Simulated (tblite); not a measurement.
# C5H10FPSi: saddle-point search

System: C5H10FPSi, SMILES C=C[C@@H]1C[Si@@H](P)[C@@H]1F.
Method: GFN2-xTB saddle search (eigenvector following) and harmonic vibrations, gas phase (tblite 0.8.0).

The run did not end well.

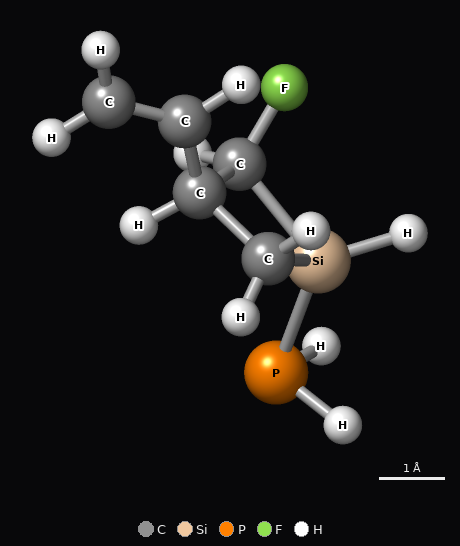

*The structure as given in the input (ball-and-stick view, seen at a tilt).*

Bond lengths as drawn: C–C 1.32 to 1.55 Å, C–F 1.38 Å, C–H 1.08 to 1.09 Å, C–Si 1.92 to 1.94 Å, H–P 1.38 to 1.39 Å, H–Si 1.47 Å and P–Si 2.24 Å.

Input
```
{"job": {"xc": "GFN2-xTB", "basis": "xTB", "kind": "saddle"}, "charge": 0, "multiplicity": 1}
C     -3.134391     0.199726    -0.363998
C     -2.017257    -0.391037     0.019340
C     -0.657238     0.189649    -0.160155
C      0.322120    -0.717548    -0.941986
Si     1.734970    -0.340249     0.296734
P      3.168979     1.234196    -0.400691
C      0.147472     0.366883     1.148500
F     -0.285469    -0.492010     2.143539
H     -3.129384     1.166528    -0.840951
H     -4.099188    -0.253720    -0.214846
H     -2.043710    -1.359277     0.500455
H     -0.732355     1.164331    -0.647535
H      0.001568    -1.756858    -0.908384
H      0.430345    -0.436547    -1.986397
H      2.282527    -1.493180     1.025555
H      3.912952     1.225352     0.767654
H      4.013410     0.324960    -1.015841
H      0.084647     1.368800     1.579004
```

The first line tells a small driver script what to run in tblite; the rest is the geometry in Å.

Launched with:
```bash
OMP_NUM_THREADS=1 python <driver script> task.json out
```

The program's output
```
step      E/eV     max force
  0    -672.62515   0.0382
  1    -672.62670   0.0229
  2    -672.62623   0.0105
  3    -672.62560   0.0139
  4    -672.62479   0.0153
  5    -672.62378   0.0213
  6    -672.62258   0.0185
  7    -672.62131   0.0218
  8    -672.62047   0.0147
  9    -672.61941   0.2078
 10    -672.62068   0.0407
 11    -672.62021   0.0069
 12    -672.62001   0.0155
 13    -672.61983   0.0098
 14    -672.61956   0.0179
 15    -672.61970   0.0070
 16    -672.61897   0.0199
 17    -672.61878   0.0514
 18    -672.61873   0.0100
 19    -672.61825   0.0088
 20    -672.61778   0.0095
 21    -672.61705   0.0099
 22    -672.61590   0.0201
 23    -672.61593   0.0469
 24    -672.61603   0.0133
 25    -672.61588   0.0124
 26    -672.61550   0.0188
 27    -672.61483   0.0296
 28    -672.61503   0.0263
 29    -672.61445   0.0747
 30    -672.61529   0.0142
 31    -672.61486   0.0121
 32    -672.61374   0.0129
 33    -672.61307   0.0134
 34    -672.61206   0.0265
 35    -672.61148   0.0609
 36    -672.61188   0.0206
 37    -672.61161   0.0155
 38    -672.61121   0.0325
 39    -672.61129   0.0139
 40    -672.61275   0.0335
 41    -672.61185   0.0119
 42    -672.61306   0.0124
 43    -672.61409   0.0142
 44    -672.61500   0.0149
 45    -672.61583   0.0133
 46    -672.61682   0.0119
 47    -672.61812   0.0211
 48    -672.61942   0.0267
 49    -672.62015   0.0174
 50    -672.62103   0.0407
 51    -672.62055   0.0110
 52    -672.62090   0.0188
 53    -672.62118   0.0135
 54    -672.62125   0.0251
 55    -672.62131   0.0409
 56    -672.62223   0.0319
 57    -672.62262   0.0743
 58    -672.62249   0.0204
 59    -672.62252   0.0314
 60    -672.62268   0.0343
 61    -672.62274   0.0262
 62    -672.62233   0.0504
 63    -672.62234   0.0504
 64    -672.62192   0.0227
 65    -672.62283   0.0875
 66    -672.62198   0.0095
 67    -672.62175   0.0342
 68    -672.62183   0.0090
 69    -672.62165   0.0095
 70    -672.62145   0.0105
lowest wavenumbers (cm-1): 13.4 58.5 82.4 93.1 116.3 211.9
```

Trajectory as extended XYZ (Å, eV, eV/Å), 6 of the 12 frames kept, from step=0 to step=70
```
18
Properties=species:S:1:pos:R:3:forces:R:3 step=0 energy=-672.62515
C    -3.1344    0.1997   -0.3640    0.0280  -0.0070   0.0250
C    -2.0173   -0.3910    0.0193   -0.0190   0.0070  -0.0230
C    -0.6572    0.1896   -0.1602    0.0110  -0.0040  -0.0060
C     0.3221   -0.7175   -0.9420    0.0140  -0.0110  -0.0070
Si    1.7350   -0.3402    0.2967   -0.0090  -0.0040   0.0110
P     3.1690    1.2342   -0.4007   -0.0070  -0.0070  -0.0050
C     0.1475    0.3669    1.1485   -0.0050  -0.0040   0.0060
F    -0.2855   -0.4920    2.1435   -0.0110   0.0110   0.0150
H    -3.1294    1.1665   -0.8410   -0.0050   0.0050  -0.0050
H    -4.0992   -0.2537   -0.2148   -0.0030  -0.0050  -0.0070
H    -2.0437   -1.3593    0.5005    0.0070  -0.0050   0.0150
H    -0.7324    1.1643   -0.6475    0.0110   0.0090   0.0120
H     0.0016   -1.7569   -0.9084   -0.0150  -0.0050  -0.0200
H     0.4303   -0.4365   -1.9864    0.0110  -0.0060  -0.0080
H     2.2825   -1.4932    1.0256   -0.0180   0.0070  -0.0060
H     3.9130    1.2254    0.7677    0.0010   0.0090  -0.0010
H     4.0134    0.3250   -1.0158   -0.0120   0.0100   0.0020
H     0.0846    1.3688    1.5790    0.0200   0.0000   0.0020
18
Properties=species:S:1:pos:R:3:forces:R:3 step=12 energy=-672.62001
C    -3.0704    0.3215   -0.4463   -0.0020  -0.0030   0.0020
C    -2.0226   -0.3436    0.0044    0.0000  -0.0010   0.0010
C    -0.6173    0.1336   -0.1141   -0.0010   0.0010  -0.0010
C     0.3321   -0.8278   -0.8674    0.0000   0.0030  -0.0020
Si    1.7556   -0.3905    0.3381    0.0000   0.0000  -0.0010
P     2.9634    1.3265   -0.4427    0.0140  -0.0060   0.0030
C     0.1562    0.2476    1.2183    0.0000   0.0030  -0.0020
F    -0.2855   -0.6764    2.1492    0.0000   0.0050   0.0000
H    -2.9666    1.2750   -0.9393   -0.0040  -0.0030   0.0020
H    -4.0736   -0.0558   -0.3455   -0.0010  -0.0050   0.0030
H    -2.1441   -1.2970    0.5009    0.0030  -0.0010   0.0000
H    -0.5962    1.1173   -0.5903   -0.0030   0.0010  -0.0010
H    -0.0045   -1.8577   -0.7655    0.0000   0.0020  -0.0040
H     0.4267   -0.6099   -1.9283    0.0000   0.0050  -0.0010
H     2.4175   -1.4950    1.0417   -0.0040  -0.0010   0.0000
H     3.8207    1.3849    0.6438   -0.0020  -0.0040  -0.0030
H     3.8323    0.5269   -1.1655    0.0000   0.0000   0.0080
H     0.0764    1.2205    1.7083    0.0010   0.0040  -0.0030
18
Properties=species:S:1:pos:R:3:forces:R:3 step=25 energy=-672.61588
C    -3.0509    0.3425   -0.4819    0.0080  -0.0070   0.0060
C    -2.0249   -0.3248    0.0143   -0.0100   0.0030  -0.0030
C    -0.6101    0.1257   -0.0919   -0.0010   0.0020  -0.0020
C     0.3252   -0.8461   -0.8496    0.0000   0.0030  -0.0030
Si    1.7610   -0.4018    0.3385   -0.0010   0.0010  -0.0010
P     2.9158    1.3444   -0.4573    0.0070  -0.0030   0.0020
C     0.1652    0.2153    1.2404    0.0000   0.0040  -0.0020
F    -0.2708   -0.7318    2.1508   -0.0010   0.0070   0.0000
H    -2.9192    1.2782   -1.0020   -0.0050  -0.0080   0.0080
H    -4.0625   -0.0151   -0.3941   -0.0010  -0.0060   0.0050
H    -2.1725   -1.2610    0.5362    0.0030   0.0020  -0.0040
H    -0.5672    1.1123   -0.5611   -0.0040   0.0010  -0.0020
H    -0.0145   -1.8733   -0.7315    0.0000   0.0030  -0.0050
H     0.4068   -0.6394   -1.9138    0.0010   0.0050  -0.0010
H     2.4531   -1.4981    1.0250   -0.0050   0.0000   0.0000
H     3.7858    1.4272    0.6170    0.0030  -0.0050   0.0030
H     3.7962    0.5692   -1.1919    0.0050  -0.0050   0.0050
H     0.0833    1.1765    1.7527    0.0010   0.0050  -0.0050
18
Properties=species:S:1:pos:R:3:forces:R:3 step=44 energy=-672.61500
C    -3.0475    0.3486   -0.4835    0.0020  -0.0060   0.0050
C    -2.0257   -0.3185    0.0210   -0.0040   0.0000  -0.0020
C    -0.6084    0.1229   -0.0903   -0.0020   0.0010  -0.0020
C     0.3179   -0.8542   -0.8525    0.0000   0.0030  -0.0020
Si    1.7627   -0.4113    0.3252    0.0000   0.0010  -0.0010
P     2.9064    1.3401   -0.4751    0.0130  -0.0060   0.0040
C     0.1737    0.2074    1.2380   -0.0010   0.0040  -0.0020
F    -0.2601   -0.7408    2.1482   -0.0010   0.0070   0.0000
H    -2.9100    1.2775   -1.0141   -0.0070  -0.0060   0.0070
H    -4.0612   -0.0023   -0.3927    0.0000  -0.0060   0.0050
H    -2.1786   -1.2481    0.5531    0.0040   0.0000  -0.0040
H    -0.5610    1.1092   -0.5597   -0.0040   0.0010  -0.0020
H    -0.0244   -1.8798   -0.7285    0.0010   0.0040  -0.0050
H     0.3921   -0.6509   -1.9179    0.0020   0.0050  -0.0010
H     2.4610   -1.5070    1.0063   -0.0050   0.0000   0.0010
H     3.7343    1.4697    0.6279    0.0020  -0.0060  -0.0010
H     3.8313    0.5697   -1.1585    0.0020  -0.0030   0.0060
H     0.0976    1.1676    1.7531    0.0000   0.0050  -0.0050
18
Properties=species:S:1:pos:R:3:forces:R:3 step=57 energy=-672.62262
C    -3.1142    0.1762   -0.4301    0.0280  -0.0080   0.0130
C    -2.0163   -0.3523    0.0797   -0.0270   0.0090  -0.0140
C    -0.6493    0.2090   -0.1109   -0.0060   0.0000  -0.0010
C     0.2791   -0.7024   -0.9530    0.0010  -0.0020   0.0000
Si    1.7356   -0.3996    0.2531    0.0040   0.0000   0.0020
P     3.1230    1.2155   -0.4449    0.0610  -0.0310   0.0290
C     0.1990    0.3266    1.1761   -0.0060   0.0020   0.0050
F    -0.2368   -0.5282    2.1734    0.0010   0.0100  -0.0090
H    -3.0893    1.0795   -1.0192    0.0000  -0.0110   0.0180
H    -4.0826   -0.2717   -0.2854    0.0070   0.0030   0.0020
H    -2.0616   -1.2595    0.6680    0.0000   0.0090  -0.0160
H    -0.7118    1.1987   -0.5694   -0.0010  -0.0060   0.0000
H    -0.0778   -1.7307   -0.9485    0.0040   0.0020   0.0000
H     0.3675   -0.3878   -1.9900    0.0040  -0.0020   0.0030
H     2.2910   -1.5830    0.9219   -0.0030   0.0060   0.0030
H     3.7647    1.3492    0.7791   -0.0180  -0.0090  -0.0480
H     4.0837    0.3370   -0.9238   -0.0440   0.0340   0.0180
H     0.1961    1.3236    1.6239   -0.0040  -0.0080  -0.0050
18
Properties=species:S:1:pos:R:3:forces:R:3 step=70 energy=-672.62145
C    -3.1302    0.0996   -0.4043    0.0050   0.0000   0.0050
C    -2.0042   -0.3712    0.0990   -0.0050   0.0000  -0.0050
C    -0.6655    0.2456   -0.1199   -0.0010  -0.0010  -0.0030
C     0.2682   -0.6347   -0.9908    0.0020  -0.0020   0.0000
Si    1.7200   -0.3962    0.2344    0.0000   0.0010   0.0030
P     3.2010    1.1476   -0.4320    0.0030   0.0000   0.0050
C     0.2058    0.3828    1.1508   -0.0020   0.0010  -0.0010
F    -0.2355   -0.4186    2.1883   -0.0030   0.0020  -0.0010
H    -3.1534    0.9946   -1.0053   -0.0010   0.0030   0.0100
H    -4.0752   -0.3902   -0.2423    0.0000   0.0020   0.0030
H    -2.0020   -1.2714    0.6988    0.0000  -0.0030  -0.0090
H    -0.7793    1.2329   -0.5725    0.0000  -0.0030  -0.0030
H    -0.0973   -1.6582   -1.0464    0.0040  -0.0010   0.0010
H     0.3740   -0.2678   -2.0090    0.0040  -0.0030   0.0010
H     2.2095   -1.6089    0.9023    0.0000   0.0030   0.0050
H     3.7777    1.2963    0.8192    0.0050  -0.0050  -0.0020
H     4.1503    0.2218   -0.8290   -0.0060   0.0040  -0.0050
H     0.2361    1.3961    1.5588   -0.0040   0.0010  -0.0020
```

Outcome

```json
{"quantity": "outcome", "value": "not converged"}
{"quantity": "total energy", "value": "−672.6214 eV"}
{"quantity": "point group", "value": "C1"}
{"quantity": "hardware", "value": "1 CPU thread, shared host"}
{"quantity": "wall time", "value": "15 s"}
{"quantity": "peak memory", "value": "0.2 GiB"}
```

The run did not converge. At least one of its steps failed, so the values that rest on that step are not results.

Hardware used: one thread of Arm Neoverse V2. The machine was shared with other jobs.
